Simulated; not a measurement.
# Cd2O3: candidate structures, part 4 of 4

Aim: relax 2 candidate structures of Cd2O3 by the same steps and rank them by energy.

DFT PBE, scalar-relativistic, plane waves, PAW.

## 7. Coarse relaxation (candidate B)

input.yaml reads:

```yaml
crystal:
  lattice:
    - [5.8134888901, 0.0, 0.0]
    - [-2.906744445, 5.0346290634, 0.0]
    - [0.0, 0.0, 3.0468030408]
  atoms:
    - { symbol: Cd, position: [0.3333333333, 0.6666666667, 0.5] }
    - { symbol: Cd, position: [0.6666666667, 0.3333333333, 0.5] }
    - { symbol: O, position: [0.5, 0.5, 0.0] }
    - { symbol: O, position: [0.5, 0.0, 0.0] }
    - { symbol: O, position: [0.0, 0.5, 0.0] }
basis:
  ecutwfc: 420
kpoints:
  mp_grid: { grid: [3, 3, 6] }
hamiltonian:
  xc: pbe
scf:
  occupations: { method: gaussian, width: 0.1 }
  lower_state_search: "off"
output:
  forces: true
  stress: true
  eigenvalues: true
relax:
  adjacent_minimum: "off"
  f_tol: 0.04
  max_steps: 70
  cell: { stress_tol: 0.4 }
```

The run is started by

```bash
$ dft run input.yaml --threads 1 --pin off --max-ram 2560MiB --backend cpu --events-out ev --progress --plain --runs-dir out
```

Output, cut to the lines that bear on the results:

```text
Warning: RAYON_NUM_THREADS=1 ignored (pool sized by the plan → 1); use --threads N
[...]
Pseudopotentials: kind: paw
Pseudopotential: Cd, paw, valence charge 20, recommended cutoff 420 eV (normal), Cd.paw
Pseudopotential: O, paw, valence charge 6, recommended cutoff 420 eV (normal), O.paw
Functional definition: PBE
[...]
Crystal: 5 atoms, lattice volume = 89.176 Å³
[...]
    - [5.776387990150909, -2.8683430882603356e-11, 0.0]
    - [-2.8881939950506146, 5.002498741600365, 0.0]
    - [0.0, 0.0, 3.0733645882631078]
  atoms:
    - { symbol: Cd, position: [0.3333333333333333, 0.6666666666666667, 0.49999999999999994] }
    - { symbol: Cd, position: [0.6666666666666666, 0.3333333333333333, 0.49999999999999994] }
    - { symbol: O, position: [0.49999999999999994, 0.49999999999999994, 0.0] }
    - { symbol: O, position: [0.49999999999999994, 4.0389678347315804e-28, 0.0] }
    - { symbol: O, position: [2.7755575615628914e-17, 0.49999999999999994, 0.0] }
```

Wall time 13 s (1 thread of an x86-64 CPU, shared host); peak memory 0.38 GiB.

Step by step:

```
step  E - E(step 1) (eV/cell)  largest force component (eV/Å)  pressure (GPa)  volume (Å³)
   1                   0.0000                          0.0000            0.07        89.18
   2                  -0.0042                          0.0000            0.10        88.81
   3                  -0.0034                          0.0000            0.08        88.81
```

Step 1 is the start. Step 3 repeats the geometry before it on a plane-wave basis chosen anew for that cell, so its energy need not be comparable with the rows above.

|  | before | after | change |
| --- | --- | --- | --- |
| a (Å) | 5.813 | 5.776 | -0.6 % |
| b (Å) | 5.813 | 5.776 | -0.6 % |
| c (Å) | 3.047 | 3.073 | +0.9 % |
| volume (Å³/atom) | 17.84 | 17.76 | -0.4 % |
| shortest distance (Å) | 2.267 | 2.268 | 0.0 % |
| space group (0.01 Å) | P6/mmm | P6/mmm | same |

Forces and stress were held to the start's 24 operations: a distortion of lower symmetry was not tested.

## 8. The relaxation (candidate B)

input.yaml reads:

```yaml
crystal:
  lattice:
    - [5.7763879902, 0.0, 0.0]
    - [-2.8881939951, 5.0024987416, 0.0]
    - [0.0, 0.0, 3.0733645883]
  atoms:
    - { symbol: Cd, position: [0.3333333333, 0.6666666667, 0.5] }
    - { symbol: Cd, position: [0.6666666667, 0.3333333333, 0.5] }
    - { symbol: O, position: [0.5, 0.5, 0.0] }
    - { symbol: O, position: [0.5, 0.0, 0.0] }
    - { symbol: O, position: [0.0, 0.5, 0.0] }
basis:
  ecutwfc: 420
kpoints:
  mp_grid: { grid: [9, 9, 12] }
hamiltonian:
  xc: pbe
scf:
  occupations: { method: gaussian, width: 0.1 }
output:
  forces: true
  stress: true
  eigenvalues: true
relax:
  adjacent_minimum: "off"
  f_tol: 0.01
  max_steps: 80
  cell: { stress_tol: 0.05 }
```

The run is started by

```bash
$ dft run input.yaml --threads 1 --pin off --max-ram 2560MiB --backend cpu --events-out ev --progress --plain --runs-dir out
```

Output:

```text
Warning: RAYON_NUM_THREADS=1 ignored (pool sized by the plan → 1); use --threads N
[... 9 set-up lines as earlier in the session ...]
Crystal: 5 atoms, lattice volume = 88.809 Å³
Basis set: ecut = 420 eV, 1727 PW (Γ), exchange–correlation on 80×80×48 points (8 copies of the dense FFT grid, shifted against one another)
Bands: 35, of which v1, the nominal top of the filled ones, is band 29 counted from 1 (28 counted from 0)
Symmetry: 24 space group operations
Space group: P6/mmm (ITA 191), of the structure as read, at distance tolerance 4.5e-5 Å
k-points: 84 of 972
[... 8 set-up lines as earlier in the session ...]
SCF iter   1: F=—  HF=-18205.311563 eV  |F-HF|=—  |Δ(HF+E_count)|=         —  Δρ=2.70e-3  dr2=1.61e-3  ethr=1.77e-3  ⟨swp⟩=6.0  Hψ=10996  notcnv=0  defer=42
preconditioner: auto → LDOS  [metal: Δε(μ)=0.010 eV  Ē_g=12.592 eV  σ=0.100 eV  W_gap=0.06  n_scr=32 (ndim 8)  ℏωp=25.5 eV  f_vac=0.287  D(μ)=8.51/eV (n_scr^D=100)  β→1.0]
SCF iter   2: F=—  HF=-18205.312951 eV  |F-HF|=—  |Δ(HF+E_count)|=   1.39e-3  Δρ=9.82e-4  dr2=2.98e-4  ethr=2.77e-6  ⟨swp⟩=2.8  Hψ=6539  notcnv=0  defer=58
SCF iter   3: F=—  HF=-18205.312872 eV  |F-HF|=—  |Δ(HF+E_count)|=   7.91e-5  Δρ=2.95e-4  dr2=2.14e-5  ethr=5.13e-7  ⟨swp⟩=2.0  Hψ=4434  notcnv=0  defer=58
SCF iter   4: F=—  HF=-18205.312924 eV  |F-HF|=—  |Δ(HF+E_count)|=   5.21e-5  Δρ=6.08e-5  dr2=2.12e-6  ethr=3.70e-8  ⟨swp⟩=2.3  Hψ=3691  notcnv=0  defer=58
SCF iter   5: F=—  HF=-18205.312924 eV  |F-HF|=—  |Δ(HF+E_count)|=   7.41e-8  Δρ=1.57e-5  dr2=1.26e-7  ethr=3.65e-9  ⟨swp⟩=2.0  Hψ=4334  notcnv=0  defer=58
SCF iter   6: F=-18205.312924 eV  HF=-18205.312924 eV  |F-HF|=7.88e-9  |Δ(HF+E_count)|=   2.90e-8  Δρ=3.78e-6  dr2=1.29e-8  ethr=1.72e-10  ⟨swp⟩=8.9  Hψ=11468  notcnv=0
SCF 1 converged in 6 iterations: F = -18205.312924 eV  dr2 = 1.29e-8
relax step   1: F+E_penalty+E_count = -18205.31292428 eV  Δ(F+E_penalty+E_count) = +0.000e0 eV  max|allowed force component| = 1.573e-16 eV/Å  Δτ_max = 0.0000 Å  P = -0.061 GPa  Ω = 88.809 Å³  (6 SCF iters, dr2 threshold 1.00e-7 eV, accepted)
Crystal: 5 atoms, lattice volume = 89.099 Å³
Basis set: ecut = 420 eV, 1715 PW (Γ), exchange–correlation on 80×80×48 points (8 copies of the dense FFT grid, shifted against one another)
[... 2 set-up lines as earlier in the session ...]
iter 1 solved again at ethr=1.94e-6 eV; its pass at ethr=3.10e-3 eV (dr2=1.12e-3 eV) is discarded
SCF iter   1: F=—  HF=-18205.313815 eV  |F-HF|=—  |Δ(HF+E_count)|=         —  Δρ=1.58e-3  dr2=1.05e-3  ethr=1.94e-6  ⟨swp⟩=2.3  Hψ=14520  notcnv=0
preconditioner: auto → LDOS  [metal: Δε(μ)=0.002 eV  Ē_g=12.616 eV  σ=0.100 eV  W_gap=0.01  n_scr=32 (ndim 8)  ℏωp=25.5 eV  f_vac=0.289  D(μ)=8.43/eV (n_scr^D=100)  β→1.0]
SCF iter   2: F=—  HF=-18205.313674 eV  |F-HF|=—  |Δ(HF+E_count)|=   1.41e-4  Δρ=7.87e-4  dr2=2.66e-4  ethr=1.81e-6  ⟨swp⟩=2.1  Hψ=4442  notcnv=0
SCF iter   3: F=—  HF=-18205.313677 eV  |F-HF|=—  |Δ(HF+E_count)|=   2.65e-6  Δρ=3.07e-4  dr2=7.63e-5  ethr=4.59e-7  ⟨swp⟩=2.0  Hψ=3621  notcnv=0
SCF iter   4: F=—  HF=-18205.313672 eV  |F-HF|=—  |Δ(HF+E_count)|=   4.47e-6  Δρ=1.68e-4  dr2=2.15e-5  ethr=1.32e-7  ⟨swp⟩=1.3  Hψ=3185  notcnv=0
SCF iter   5: F=—  HF=-18205.313668 eV  |F-HF|=—  |Δ(HF+E_count)|=   4.36e-6  Δρ=3.47e-5  dr2=1.14e-6  ethr=3.71e-8  ⟨swp⟩=2.0  Hψ=3521  notcnv=0
SCF iter   6: F=-18205.313668 eV  HF=-18205.313668 eV  |F-HF|=5.77e-9  |Δ(HF+E_count)|=   1.63e-7  Δρ=4.71e-6  dr2=2.03e-8  ethr=8.62e-10  ⟨swp⟩=5.7  Hψ=11544  notcnv=0
SCF 2 converged in 6 iterations: F = -18205.313668 eV  dr2 = 2.03e-8
relax step   2: F+E_penalty+E_count = -18205.31366751 eV  Δ(F+E_penalty+E_count) = -7.432e-4 eV  max|allowed force component| = 4.626e-17 eV/Å  Δτ_max = 0.0000 Å  P = -0.081 GPa  Ω = 89.099 Å³  energy of the carried Pulay correction = -9.379e-4 eV  (6 SCF iters, dr2 threshold 5.00e-7 eV, accepted)
Crystal: 5 atoms, lattice volume = 88.980 Å³
iter 1 solved again at ethr=3.02e-8 eV; its pass at ethr=3.10e-3 eV (dr2=1.75e-5 eV) is discarded
SCF iter   1: F=—  HF=-18205.314036 eV  |F-HF|=—  |Δ(HF+E_count)|=         —  Δρ=1.42e-4  dr2=1.03e-5  ethr=3.02e-8  ⟨swp⟩=3.0  Hψ=13519  notcnv=0
preconditioner: auto → LDOS  [metal: Δε(μ)=0.004 eV  Ē_g=12.624 eV  σ=0.100 eV  W_gap=0.02  n_scr=32 (ndim 8)  ℏωp=25.5 eV  f_vac=0.290  D(μ)=8.48/eV (n_scr^D=100)  β→1.0]
SCF iter   2: F=—  HF=-18205.314075 eV  |F-HF|=—  |Δ(HF+E_count)|=   3.84e-5  Δρ=6.13e-5  dr2=1.69e-6  ethr=1.77e-8  ⟨swp⟩=2.3  Hψ=4711  notcnv=0
SCF iter   3: F=—  HF=-18205.314075 eV  |F-HF|=—  |Δ(HF+E_count)|=   2.96e-7  Δρ=2.41e-5  dr2=4.02e-7  ethr=2.92e-9  ⟨swp⟩=2.1  Hψ=4562  notcnv=0
SCF iter   4: F=—  HF=-18205.314075 eV  |F-HF|=—  |Δ(HF+E_count)|=   2.56e-8  Δρ=1.09e-5  dr2=1.02e-7  ethr=6.93e-10  ⟨swp⟩=2.5  Hψ=4401  notcnv=0
SCF iter   5: F=-18205.314075 eV  HF=-18205.314075 eV  |F-HF|=1.06e-8  |Δ(HF+E_count)|=   1.69e-8  Δρ=4.08e-6  dr2=1.41e-8  ethr=5.75e-11  ⟨swp⟩=5.0  Hψ=10934  notcnv=0
SCF 3 converged in 5 iterations: F = -18205.314075 eV  dr2 = 1.41e-8
relax step   3: F+E_penalty+E_count = -18205.31407452 eV  Δ(F+E_penalty+E_count) = -4.070e-4 eV  max|allowed force component| = 5.551e-17 eV/Å  Δτ_max = 0.0000 Å  P = -0.007 GPa  Ω = 88.980 Å³  energy of the carried Pulay correction = -5.923e-4 eV  (5 SCF iters, dr2 threshold 3.34e-8 eV, accepted)
Initial wavefunctions: pseudopotential atomic-orbital guess (no wavefunctions were taken with the density)
iter 1 solved again at ethr=4.81e-8 eV; its pass at ethr=3.10e-3 eV (dr2=2.79e-5 eV) is discarded
SCF iter   1: F=—  HF=-18205.314652 eV  |F-HF|=—  |Δ(HF+E_count)|=         —  Δρ=6.28e-5  dr2=2.43e-7  ethr=4.81e-8  ⟨swp⟩=4.0  Hψ=19558  notcnv=0
preconditioner: auto → LDOS  [metal: Δε(μ)=0.004 eV  Ē_g=12.623 eV  σ=0.100 eV  W_gap=0.02  n_scr=32 (ndim 8)  ℏωp=25.5 eV  f_vac=0.290  D(μ)=8.47/eV (n_scr^D=100)  β→1.0]
SCF iter   2: F=—  HF=-18205.314784 eV  |F-HF|=—  |Δ(HF+E_count)|=   1.32e-4  Δρ=1.17e-5  dr2=4.25e-8  ethr=4.19e-10  ⟨swp⟩=3.0  Hψ=5764  notcnv=0
SCF iter   3: F=—  HF=-18205.314784 eV  |F-HF|=—  |Δ(HF+E_count)|=   5.25e-8  Δρ=3.48e-6  dr2=3.75e-9  ethr=7.33e-11  ⟨swp⟩=2.0  Hψ=4699  notcnv=0
SCF iter   4: F=—  HF=-18205.314784 eV  |F-HF|=—  |Δ(HF+E_count)|=   1.16e-8  Δρ=7.98e-7  dr2=4.14e-10  ethr=6.47e-12  ⟨swp⟩=2.5  Hψ=4708  notcnv=0
SCF iter   5: F=—  HF=-18205.314784 eV  |F-HF|=—  |Δ(HF+E_count)|=  3.93e-10  Δρ=3.98e-7  dr2=1.20e-10  ethr=1.00e-12  ⟨swp⟩=6.2  Hψ=11529  notcnv=0
SCF iter   6: F=-18205.314784 eV  HF=-18205.314784 eV  |F-HF|=1.46e-11  |Δ(HF+E_count)|=  2.18e-11  Δρ=1.50e-7  dr2=2.17e-11  ethr=1.00e-12  ⟨swp⟩=4.1  Hψ=9681  notcnv=0
SCF 4 converged in 6 iterations: F = -18205.314784 eV  dr2 = 2.17e-11
relax step   4: F+E_penalty+E_count = -18205.31478432 eV  Δ(F+E_penalty+E_count) = -7.098e-4 eV  max|allowed force component| = 5.551e-17 eV/Å  Δτ_max = 0.0000 Å  P = +0.004 GPa  Ω = 88.980 Å³  stress off target by 3.68e-2 GPa  SCF on the basis re-selected at this cell (its energy is not comparable with the rows above)  (6 SCF iters)
basis re-selected at this cell: Δ(F+E_penalty+E_count) = -7.098e-4 eV, ΔP = +0.010 GPa vs the last step (what re-selecting the basis moved, of the pressure what is left beyond the Pulay correction that the steps carried, after the strain that the cell walked since its last selection, with what the two solves' SCF thresholds leave and, on support functions, any second-order correction that the steps lacked; it is no measure of the basis error at this ecutwfc). This SCF's stress stands 3.68e-2 GPa from its target on what of the cell is left free (relax.cell.stress_tol is 5.00e-2 GPa) and its largest allowed force component is 5.55e-17 eV/Å (relax.f_tol is 1.00e-2 eV/Å): within both
SCF converged after 6 iterations
Free energy (F): -18205.314784 eV
Harris-Foulkes:  -18205.314784 eV  (|F-HF|=1.46e-11)
Internal energy: -18205.272429 eV  (E = F + TS)
E sigma→0 (E₀):  -18205.293607 eV
Entropy (-TS):   -0.042355 eV (-8.471 meV/atom)
Fermi energy:    5.152641 eV
--- Per-component energies (eV) ---
  E_band       = -1088.669164
  E_kinetic    = 1523.878593
  E_local      = -10052.136618  (includes V_loc(G=0)·N_el)
  E_nonlocal   = 215.655172
  E_hartree    = 4565.203420
  E_xc         = -570.445690
  E_vxc        = -719.803186  (∫ρ·V_xc dr)
  E_paw        = -8639.978758  (= ΣΔE_a)
  E_vpaw       = -1186.676779  (= ΣTr[D̂ρ^β])
  E_aug_tail   = 0.007006  (compensation charges beyond the density's cutoff)
  E_ewald      = -5247.455554
  E_smearing   = -0.042355  (= −TS)
  E_closure    = 0.000000  (closes the sum)
  Σ components = -18205.314784   (vs F -18205.314784, Δ=0.00e0)
--- Forces (eV/Å), atoms counted from 1 ---
  atom   1  Cd     0.00000000     0.00000000     0.00000000
  atom   2  Cd    -0.00000000    -0.00000000    -0.00000000
  atom   3  O      0.00000000    -0.00000000     0.00000000
  atom   4  O      0.00000000    -0.00000000    -0.00000000
  atom   5  O      0.00000000     0.00000000     0.00000000
  max |Σ_I F_I| component: 4.63e-18 eV/Å
--- Stress (GPa, compression-positive) ---
        0.023836      -0.000000       0.000000
       -0.000000       0.023836       0.000000
        0.000000       0.000000      -0.036806
  P = ⅓ Tr σ = 0.0036 GPa (0.036 kbar)
--- Band table (eV; the first three rows and the last of 84) ---
  k-point 0: bands = ["-95.1129", "-95.1125", "-56.1925", "-56.1914", "-56.1889", "-56.1889", "-56.1833", "-56.1833", "-11.8339", "-11.0121", "-11.0121", "-2.5176", "-1.6409", "-1.4725", "-1.4725", "-1.2334", "-1.2334", "-0.8551", "-0.8551", "-0.8346", "-0.8346", "1.3776", "2.8184", "2.8184", "3.7618", "5.0685", "5.0685", "5.0775", "5.4007", "5.4007", "7.3853", "13.1499", "13.2956", "13.2956", "14.1449"]
  k-point 1: bands = ["-95.1128", "-95.1124", "-56.1944", "-56.1933", "-56.1887", "-56.1887", "-56.1832", "-56.1832", "-11.7977", "-11.0058", "-11.0058", "-2.4143", "-1.5952", "-1.5052", "-1.5052", "-1.2156", "-1.2156", "-0.9490", "-0.9490", "-0.8055", "-0.8055", "1.3803", "2.9833", "2.9833", "3.4147", "5.0674", "5.0674", "5.0932", "5.2134", "5.2134", "7.7673", "13.2707", "13.5510", "13.5510", "13.8983"]
  k-point 2: bands = ["-95.1125", "-95.1121", "-56.1994", "-56.1983", "-56.1883", "-56.1883", "-56.1828", "-56.1828", "-11.6968", "-10.9885", "-10.9885", "-2.1172", "-1.5665", "-1.5665", "-1.4738", "-1.2346", "-1.2346", "-1.1543", "-1.1543", "-0.6961", "-0.6961", "1.3824", "2.6849", "3.3902", "3.3902", "4.7418", "4.7418", "5.0751", "5.0751", "5.1363", "8.6240", "13.2233", "13.6225", "14.2230", "14.2230"]
  k-point 83: bands = ["-95.1113", "-95.1113", "-56.2192", "-56.2192", "-56.1868", "-56.1837", "-56.1837", "-56.1807", "-11.0864", "-11.0864", "-10.9239", "-1.9244", "-1.6905", "-1.5313", "-1.5313", "-1.4793", "-1.4793", "-0.7720", "-0.5955", "-0.5955", "-0.5851", "1.9062", "1.9062", "3.0005", "3.4313", "3.4313", "4.3095", "4.8196", "4.8196", "5.6182", "12.0859", "12.0859", "13.1606", "15.4421", "15.4421"]
--- Relaxed structure (3 steps of the walk, 3 accepted, 1 SCFs on fresh bases) ---
  F+E_penalty+E_count = -18205.31478432 eV   max|allowed force component| = 5.551e-17 eV/Å   (the final SCF, on the basis selected at the relaxed cell)
  cell:  # Å, volume = 88.9805 Å³
    - [5.800166097369413, 6.6493587538664045e-34, -2.493509532699902e-34]
    - [-2.9000830486847065, 5.023091186491158, -1.9918051476764688e-19]
    - [-1.3266878733581884e-34, -1.2236971409386382e-19, 3.0541000422040487]
  atoms:
    - { symbol: Cd, position: [0.33333333333333326, 0.6666666666666666, 0.5] }
    - { symbol: Cd, position: [0.6666666666666667, 0.33333333333333326, 0.5] }
    - { symbol: O, position: [0.49999999999999994, 0.4999999999999999, 0.0] }
    - { symbol: O, position: [0.5, 5.774903834655692e-35, -1.958287376356921e-37] }
    - { symbol: O, position: [-5.551115123125783e-17, 0.4999999999999999, 6.018531076210112e-36] }
```

Wall time 98 s (1 thread of an x86-64 CPU, shared host); peak memory 0.51 GiB.

The steps of the relaxation:

```
step  E - E(step 1) (eV/cell)  largest force component (eV/Å)  pressure (GPa)  volume (Å³)
   1                   0.0000                          0.0000           -0.06        88.81
   2                  -0.0007                          0.0000           -0.08        89.10
   3                  -0.0012                          0.0000           -0.01        88.98
   4                  -0.0019                          0.0000            0.00        88.98
```

Step 1 is the start. Step 4 repeats the geometry before it on a plane-wave basis chosen anew for that cell, so its energy need not be comparable with the rows above.

|  | before | after | change |
| --- | --- | --- | --- |
| a (Å) | 5.776 | 5.800 | +0.4 % |
| b (Å) | 5.776 | 5.800 | +0.4 % |
| c (Å) | 3.073 | 3.054 | -0.6 % |
| volume (Å³/atom) | 17.76 | 17.80 | +0.2 % |
| shortest distance (Å) | 2.268 | 2.266 | -0.1 % |
| space group (0.01 Å) | P6/mmm | P6/mmm | same |

The run keeps the 24 symmetry operations of the start, so it could not have lowered the symmetry.

## 9. Changing settings: chi_scale 0.1

input.yaml reads:

```yaml
crystal:
  lattice:
    - [5.8001660974, 0.0, 0.0]
    - [-2.9000830487, 5.0230911865, 0.0]
    - [0.0, 0.0, 3.0541000422]
  atoms:
    - { symbol: Cd, position: [0.3333333333, 0.6666666667, 0.5] }
    - { symbol: Cd, position: [0.6666666667, 0.3333333333, 0.5] }
    - { symbol: O, position: [0.5, 0.5, 0.0] }
    - { symbol: O, position: [0.5, 0.0, 0.0] }
    - { symbol: O, position: [0.0, 0.5, 0.0] }
basis:
  ecutwfc: 420
kpoints:
  mp_grid: { grid: [9, 9, 12] }
hamiltonian:
  xc: pbe
scf:
  occupations: { method: gaussian, width: 0.1 }
  initial_density: { chi_scale: 0.1 }
output:
  forces: true
  eigenvalues: true
  stress: true
```

The run is started by

```bash
$ dft run input.yaml --threads 1 --pin off --max-ram 2560MiB --backend cpu --events-out ev --progress --plain --runs-dir out
```

Output, cut to the lines that bear on the results:

```text
Warning: RAYON_NUM_THREADS=1 ignored (pool sized by the plan → 1); use --threads N
[...]
[... 4 set-up lines as earlier in the session ...]
[...]
Crystal: 5 atoms, lattice volume = 88.980 Å³
[...]
  atom   2  Cd    -0.00000000    -0.00000000     0.00000000
  atom   3  O      0.00000000    -0.00000000     0.00000000
  atom   4  O     -0.00000000     0.00000000     0.00000000
  atom   5  O     -0.00000000    -0.00000000     0.00000000
[...]
--- Stress (GPa, compression-positive) ---
        0.023961       0.000000       0.000000
        0.000000       0.023961       0.000000
        0.000000       0.000000      -0.036525
  P = ⅓ Tr σ = 0.0038 GPa (0.038 kbar)
--- Band table (eV; the first three rows and the last of 84) ---
[...]
```

Wall time 25 s (1 thread of an x86-64 CPU, shared host); peak memory 0.47 GiB.

```tsv
run	ending	energy change	pressure (GPa)	gap (eV)	force (eV/Å)	cycles	time
step 8	converged	0	0.0	0.00	0.00	-	98 s
variant	converged	0.0 meV/atom	0.0	0.00	0.00	8	25 s
```

With the changed start the energy agrees within 0.5 meV/atom.

## 10. What came out

What follows sums up all 4 parts. Changes of volume or cell count from the first structure of part 1.

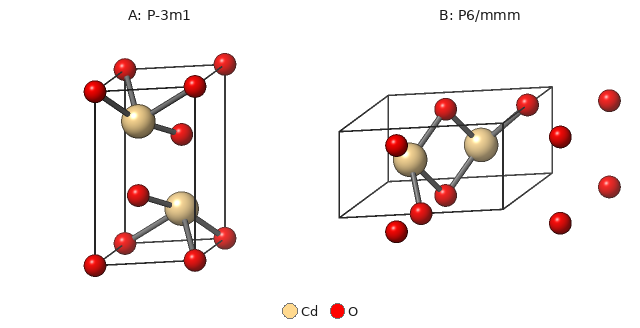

The relaxed structures, one cell each, at one scale.

Formation energies count from the elements, computed with the same settings in runs not shown here.

| candidate | start | space group at the end | atoms | volume (Å³/atom) | energy above the lowest (meV/atom) | gap on the mesh (eV) | formation energy (eV/atom) |
| --- | --- | --- | --- | --- | --- | --- | --- |
| A | A-type sesquioxide type (P-3m1, No. 164) | P-3m1 | 5 | 13.37 | 0.0 | 0.00 | -0.359 |
| B | La2O3 type (P321, No. 150) | P6/mmm | 5 | 17.80 | 62.4 | 0.00 | -0.297 |

**Reading.** A (P-3m1) is lowest, 62 meV/atom under B. Other structures, not tried here, may lie lower. Candidate B ended in another space group than at the start: P321 to P6/mmm. With -0.36 eV/atom the lowest lies under the elements, which doesn't yet make it stable against other compounds of them. Spin polarisation is off in the runs that give these values; a magnetic solution could lie lower.
